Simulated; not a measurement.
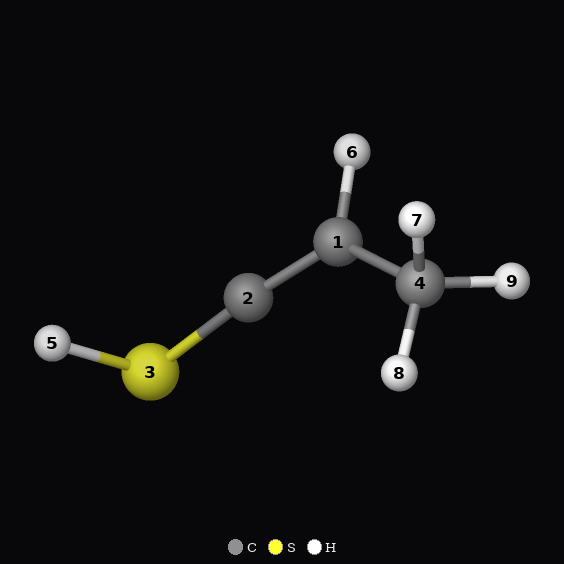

Atoms carry their numbers in the input. State: charge +1, singlet. The geometry was computed by an optimisation with PBE-D4/def2-SVP. No frequency run is at hand to confirm it as a minimum.

### How are the neighbours of atom 2 arranged?

C2 has 2 neighbours (C1 at 1.31, S3 at 1.61 Å); the arrangement is linear.

### What is the geometry at C1?

C1 has 3 neighbours (C2 at 1.31, C4 at 1.50, H6 at 1.12 Å); the arrangement is trigonal planar.

### Describe the coordination of atom 3.

S3 has 2 neighbours (C2 at 1.61, H5 at 1.38 Å); the arrangement is bent.

### Describe the coordination of atom 4.

C4 has 4 neighbours (C1 at 1.50, H7 at 1.11, H8 at 1.10, H9 at 1.11 Å); the arrangement is tetrahedral.

Timing: the calculation behind this (9 atoms in its input) took 24 s of wall time on 2 threads of Arm Neoverse V2. The host was shared, and the program was a development build.
